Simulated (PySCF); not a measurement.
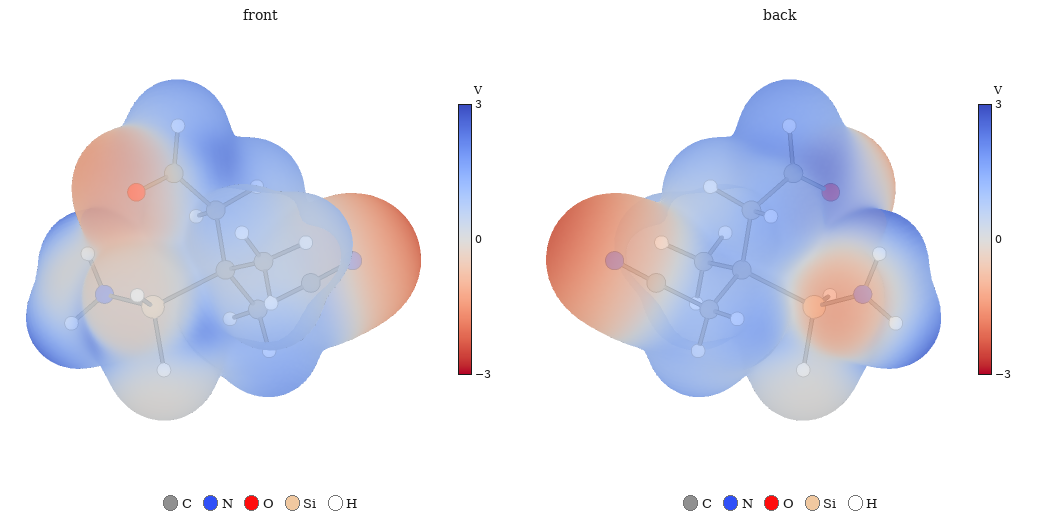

*C₆H₁₂N₂OSi (SMILES C[C@](CC#N)(CC=O)[SiH2]N). The electrostatic potential painted on the density surface at 0.004 e/bohr³, seen from the front and from behind; red is negative and blue positive.*

Geometry: GFN2-xTB.

These are results of PBE0/pcSseg-1, SCF density, gas phase, non-relativistic in PySCF 2.14.0, not measurements.

```xyz
22

C    -1.6571    0.6702   -0.4816
C    -0.3495   -0.0764   -0.2327
C    -0.4187   -1.4532   -0.9199
C    -1.4428   -2.2879   -0.3516
N    -2.2575   -2.9351    0.1252
C    -0.1858   -0.2980    1.2736
C     0.1865    0.9519    1.9902
O     0.7551    1.8813    1.4816
Si    1.1213    0.9155   -0.9808
N     2.5619    0.3196   -0.2362
H    -2.5140    0.1058   -0.1097
H    -1.6421    1.6377    0.0157
H    -1.7993    0.8434   -1.5467
H    -0.6316   -1.3239   -1.9841
H     0.5402   -1.9709   -0.8251
H     0.6356   -1.0014    1.4552
H    -1.0850   -0.7319    1.7206
H    -0.0713    0.9756    3.0657
H     0.8351    2.3445   -1.0596
H     1.2643    0.4123   -2.3593
H     3.4108    0.4528   -0.7621
H     2.7336    0.5876    0.7206
```

**Where is the surface potential most negative and most positive?**

The most negative region (about −2.1 V) lies over N5, the most positive (about +2.2 V) over C7, H21 and H22. N5 is a likely acceptor of a hydrogen bond.

The PBE0/pcSseg-1 NMR shielding run behind this (22 atoms in its input) took 2.1 min (wall time) on one thread of Arm Neoverse N1, with a peak memory of 1.1 GiB. The host was shared with other jobs, which can slow a run.
